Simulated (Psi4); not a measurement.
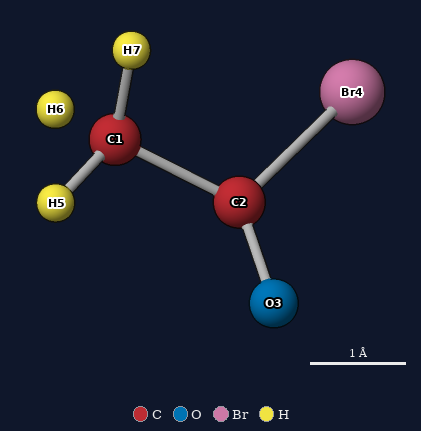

*The input geometry (ball-and-stick view, seen at a tilt; atoms are numbered from 1 in the order of the input). Sticks are drawn by distance; a stretched bond gets none, so the picture shows separate pieces.*

# Energy and gradient calculation, with input and output: C₂H₃BrO

C₂H₃BrO (acetyl bromide), computed with SVWN5/6-31G*, RKS (Psi4 1.11).

A bond length was changed on purpose from its optimised value.

Input (c2h3bro.inp):
```
memory 2200 mb

molecule geom {
  0 1
  C
  C 1 1.489984
  O 2 1.175542 1 128.31648
  Br 2 1.977006 3 120.11872 1 -179.99593
  H 1 1.089499 2 109.36811 3 0.0432
  H 1 1.4184 5 110.73104 2 120.49983
  H 1 1.091053 5 110.73714 6 118.98424
  units angstrom
  symmetry c1
}

set basis 6-31G*
set reference rks
set puream true
set e_convergence 1e-09
set d_convergence 1e-08
set scf_type pk
set dft_radial_points 99
set dft_spherical_points 590

energy_value, wavefunction = gradient("scf", dft_functional={"name": "SVWN5", "x_functionals": {"LDA_X": {}}, "c_functionals": {"LDA_C_VWN": {}}}, return_wfn=True)
```

Run on 1 thread of AMD EPYC (Zen 5), 16 GiB of memory available, shared host.

Launched with:
```bash
psi4 c2h3bro.inp c2h3bro.out -n 1
```

What the program printed:
```
Psi4 1.11 release

gradient() will perform analytic gradient computation.

   => Loading Basis Set <=

    Name: 6-31G*
    Role: ORBITAL
    Keyword: BASIS

         ---------------------------------------------------------
                                   SCF
                              RKS Reference
                        1 Threads,   2098 MiB Core
         ---------------------------------------------------------

  ==> Geometry <==

    Molecular point group: c1
    Full point group: C1

    Geometry (in Angstrom), charge = 0, multiplicity = 1:

       Center              X                  Y                   Z               Mass
    ------------   -----------------  -----------------  -----------------  -----------------
         C           -0.002261658617    -1.070679220473    -1.862467735459    12.000000000000
         C           -0.002261658617    -1.070679220473    -0.372483735459    12.000000000000
         O           -0.002261658617    -1.993007205897     0.356357866720    15.994914619570
         BR          -0.002140182863     0.767941239858     0.354171280441    78.918337600000
         H           -0.003036632706    -2.098520334033    -2.223784930859     1.007825032230
         H            1.141270010785    -0.374585015142    -2.331132581994     1.007825032230
         H           -0.880892561262    -0.533730700063    -2.223148580746     1.007825032230

  Running in c1 symmetry.

  Rotational constants: A =      0.33302  B =      0.10114  C =      0.07910 [cm^-1]
  Rotational constants: A =   9983.61224  B =   3032.11307  C =   2371.27354 [MHz]
  Nuclear repulsion =  227.764206557969516

  Charge       = 0
  Multiplicity = 1
  Electrons    = 58
  Nalpha       = 29
  Nbeta        = 29

  ==> Algorithm <==

  SCF Algorithm Type is PK.
  DIIS enabled.
  MOM disabled.
  Fractional occupation disabled.
  Guess Type is SAD.
  Energy threshold   = 1.00e-09
  Density threshold  = 1.00e-08
  Integral threshold = 1.00e-12

  ==> Primary Basis <==

  Basis Set: 6-31G*
    Blend: 6-31G*
    Number of shells: 36
    Number of basis functions: 80
    Number of Cartesian functions: 86
    Spherical Harmonics?: true
    Max angular momentum: 2

  ==> DFT Potential <==

   => LibXC <=

    Version 7.1.2

   => Composite Functional: SVWN5 <=

    Slater exchange
    Vosko, Wilk & Nusair (VWN5)

    Deriv               =              1
    GGA                 =          FALSE
    Meta                =          FALSE

    Exchange Hybrid     =          FALSE
    MP2 Hybrid          =          FALSE

   => Exchange Functionals <=

    1.0000         XC_LDA_X

   => Correlation Functionals <=

    1.0000     XC_LDA_C_VWN

   => LibXC Density Thresholds  <==

    XC_LDA_C_VWN:  1.00E-15
    XC_LDA_X:  1.00E-15

   => Molecular Quadrature <=

    Radial Scheme          =       TREUTLER
    Pruning Scheme         =           NONE
    Nuclear Scheme         =       TREUTLER

    Blocking Scheme        =         OCTREE
    BS radius alpha        =              1
    Pruning alpha          =              1
    Radial Points          =             99
    Spherical Points       =            590
    Total Points           =         385123
    Total Blocks           =           2798
    Max Points             =            256
    Max Functions          =             78
    Weights Tolerance      =       1.00E-15

  ==> Integral Setup <==

  Using in-core PK algorithm.
   Calculation information:
      Number of atoms:                   7
      Number of AO shells:              36
      Number of primitives:            100
      Number of atomic orbitals:        86
      Number of basis functions:        80

      Integral cutoff                 1.00e-12
      Number of threads:                 1

  Performing in-core PK
  Using 10500840 doubles for integral storage.
  We computed 197959 shell quartets total.
  Whereas there are 222111 unique shell quartets.

  ==> DiskJK: Disk-Based J/K Matrices <==

    J tasked:                  Yes
    K tasked:                   No
    wK tasked:                  No
    Memory [MiB]:             1407
    Schwarz Cutoff:          1E-12

  Cached 100.0% of DFT collocation blocks in 0.163 [GiB].

  Minimum eigenvalue in the overlap matrix is 6.9070230679E-03.
  Reciprocal condition number of the overlap matrix is 1.5041566489E-03.
    Using symmetric orthogonalization.

  ==> Pre-Iterations <==

  SCF Guess: Superposition of Atomic Densities via on-the-fly atomic UHF (no occupation information).

   -------------------------
    Irrep   Nso     Nmo
   -------------------------
     A         80      80
   -------------------------
    Total      80      80
   -------------------------

  ==> Iterations <==

                        Total Energy        Delta E     RMS |[F,P]|

   @RKS iter SAD: -2720.47893432771889   -2.72048e+03   0.00000e+00
   @RKS iter   1: -2721.69328112389940   -1.21435e+00   2.10316e-02 ADIIS/DIIS
   @RKS iter   2: -2721.07909721867418    6.14184e-01   2.48036e-02 ADIIS/DIIS
   @RKS iter   3: -2722.01728588620699   -9.38189e-01   9.38775e-03 ADIIS/DIIS
   @RKS iter   4: -2722.23739588522312   -2.20110e-01   2.09525e-03 ADIIS/DIIS
   @RKS iter   5: -2722.24654496450376   -9.14908e-03   9.79951e-04 ADIIS/DIIS
   @RKS iter   6: -2722.24980713778587   -3.26217e-03   2.03003e-04 ADIIS/DIIS
   @RKS iter   7: -2722.24991141959072   -1.04282e-04   7.71463e-05 DIIS
   @RKS iter   8: -2722.24993202293672   -2.06033e-05   3.44960e-05 DIIS
   @RKS iter   9: -2722.24993613479137   -4.11185e-06   4.55828e-06 DIIS
   @RKS iter  10: -2722.24993620889700   -7.41056e-08   8.85318e-07 DIIS
   @RKS iter  11: -2722.24993621147587   -2.57887e-09   2.50060e-07 DIIS
   @RKS iter  12: -2722.24993621167459   -1.98725e-10   4.96290e-08 DIIS
   @RKS iter  13: -2722.24993621168414   -9.54969e-12   5.25733e-09 DIIS
  Energy and wave function converged.

  ==> Post-Iterations <==

   Electrons on quadrature grid:
      Ntotal   =   57.9999997178 ; deviation = -2.822e-07

    Orbital Energies [Eh]
    ---------------------

    Doubly Occupied:

       1A   -480.135509     2A    -61.722599     3A    -55.701059
       4A    -55.697925     5A    -55.697350     6A    -18.658267
       7A     -9.927846     8A     -9.834531     9A     -8.384206
      10A     -6.281849    11A     -6.271579    12A     -6.269913
      13A     -2.485579    14A     -2.483104    15A     -2.481936
      16A     -2.474216    17A     -2.474172    18A     -1.011797
      19A     -0.737923    20A     -0.681802    21A     -0.499131
      22A     -0.445002    23A     -0.426626    24A     -0.423272
      25A     -0.372090    26A     -0.343467    27A     -0.265357
      28A     -0.264711    29A     -0.249283

    Virtual:

      30A     -0.090476    31A     -0.041002    32A      0.002206
      33A      0.084972    34A      0.103738    35A      0.181110
      36A      0.199139    37A      0.238807    38A      0.292409
      39A      0.299953    40A      0.310844    41A      0.434215
      42A      0.437637    43A      0.506120    44A      0.526400
      45A      0.555277    46A      0.568180    47A      0.609893
      48A      0.628604    49A      0.667692    50A      0.702410
      51A      0.750920    52A      0.766988    53A      0.819249
      54A      0.841096    55A      0.869931    56A      0.897147
      57A      0.926413    58A      1.006390    59A      1.211030
      60A      1.308866    61A      1.456165    62A      1.582675
      63A      1.594909    64A      1.679262    65A      1.723986
      66A      1.761446    67A      1.854867    68A      1.963466
      69A      2.054374    70A      2.152194    71A      2.287648
      72A      2.450227    73A      2.507381    74A      2.753424
      75A      2.880893    76A      4.554117    77A      4.563670
      78A      4.604337    79A      4.677533    80A      4.804395

    Final Occupation by Irrep:
              A
    DOCC [    29 ]
    NA   [    29 ]
    NB   [    29 ]

  @RKS Final Energy: -2722.24993621168414

   => Energetics <=

    Nuclear Repulsion Energy =            227.7642065579695156
    One-Electron Energy =               -4242.2901414965626827
    Two-Electron Energy =                1399.1684498980662283
    DFT Exchange-Correlation Energy =    -106.8924511711568499
    Empirical Dispersion Energy =           0.0000000000000000
    VV10 Nonlocal Energy =                  0.0000000000000000
    Total Energy =                      -2722.2499362116841439

Computation Completed

Properties will be evaluated at   0.000000,   0.000000,   0.000000 [a0]

Properties computed using the SCF density matrix

 Multipole Moments:

 ------------------------------------------------------------------------------------
     Multipole            Electronic (a.u.)      Nuclear  (a.u.)        Total (a.u.)
 ------------------------------------------------------------------------------------

 L = 1.  Multiply by 2.5417464519 to convert [e a0] to [Debye]
 Dipole X            :         -0.2568555            0.2592728            0.0024173
 Dipole Y            :          9.1657213           -9.2995330           -0.1338117
 Dipole Z            :          8.2145704           -9.3369803           -1.1224099
 Magnitude           :                                                    1.1303607

 ------------------------------------------------------------------------------------

	total time  =          5 seconds =       0.08 minutes

         ------------------------------------------------------------
                                   SCF GRAD
         ------------------------------------------------------------

  ==> Geometry <==

    Molecular point group: c1
    Full point group: C1

    Geometry (in Angstrom), charge = 0, multiplicity = 1:

       Center              X                  Y                   Z               Mass
    ------------   -----------------  -----------------  -----------------  -----------------
         C           -0.002261658617    -1.070679220473    -1.862467735459    12.000000000000
         C           -0.002261658617    -1.070679220473    -0.372483735459    12.000000000000
         O           -0.002261658617    -1.993007205897     0.356357866720    15.994914619570
         BR          -0.002140182863     0.767941239858     0.354171280441    78.918337600000
         H           -0.003036632706    -2.098520334033    -2.223784930859     1.007825032230
         H            1.141270010785    -0.374585015142    -2.331132581994     1.007825032230
         H           -0.880892561262    -0.533730700063    -2.223148580746     1.007825032230

  Nuclear repulsion =  227.764206557969516

  ==> Basis Set <==

  Basis Set: 6-31G*
    Blend: 6-31G*
    Number of shells: 36
    Number of basis functions: 80
    Number of Cartesian functions: 86
    Spherical Harmonics?: true
    Max angular momentum: 2

  ==> DirectJKGrad: Integral-Direct SCF Gradients <==

    Gradient:                    1
    J tasked:                  Yes
    K tasked:                   No
    wK tasked:                  No
    Integrals threads:           1
    Schwarz Cutoff:          1E-12

  ==> DFT Potential <==

   => LibXC <=

    Version 7.1.2

   => Composite Functional: SVWN5 <=

    Slater exchange
    Vosko, Wilk & Nusair (VWN5)

    Deriv               =              1
    GGA                 =          FALSE
    Meta                =          FALSE

    Exchange Hybrid     =          FALSE
    MP2 Hybrid          =          FALSE

   => Exchange Functionals <=

    1.0000         XC_LDA_X

   => Correlation Functionals <=

    1.0000     XC_LDA_C_VWN

   => LibXC Density Thresholds  <==

    XC_LDA_C_VWN:  1.00E-15
    XC_LDA_X:  1.00E-15

   => Molecular Quadrature <=

    Radial Scheme          =       TREUTLER
    Pruning Scheme         =           NONE
    Nuclear Scheme         =       TREUTLER

    Blocking Scheme        =         OCTREE
    BS radius alpha        =              1
    Pruning alpha          =              1
    Radial Points          =             99
    Spherical Points       =            590
    Total Points           =         385123
    Total Blocks           =           2798
    Max Points             =            256
    Max Functions          =             78
    Weights Tolerance      =       1.00E-15

  -Total Gradient:
     Atom            X                  Y                   Z
    ------   -----------------  -----------------  -----------------
       1       -0.064320231759    -0.039534096644     0.012722622032
       2       -0.004830579694    -0.021114310401     0.021967300855
       3        0.000319832932     0.022775863198    -0.016079387179
       4        0.000666441637    -0.003359641977    -0.000695425325
       5       -0.004000911956     0.006980917912     0.004626238747
       6        0.069455194034     0.042009625010    -0.028136324731
       7        0.002713852821    -0.007759395094     0.005604099168

	total time  =          3 seconds =       0.05 minutes

    Psi4 run time: 0:00:07.59
```

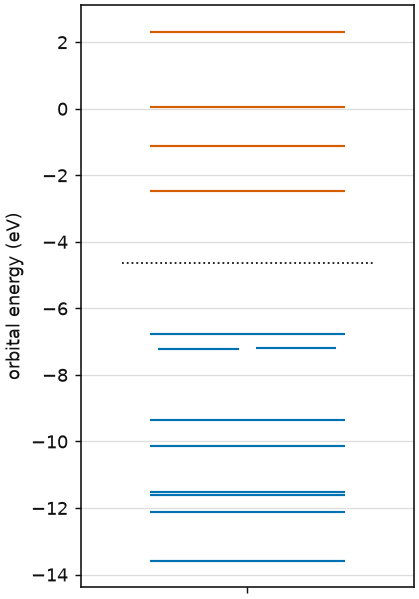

*Orbital energies near the frontier; the dotted line parts filled from empty levels, and levels within 0.02 eV of each other stand side by side.*

Highest filled −6.78 eV, lowest empty −2.46 eV, 4.32 eV apart.

Results in brief:

```tsv
quantity	value
outcome	converged
total energy	−2722.249936 hartree
basis functions	80
largest force	4.418 eV/Å
HOMO	−6.78 eV
LUMO	−2.46 eV
dipole moment	2.87 D
wall time	8.4 s
peak memory	0.49 GiB
```
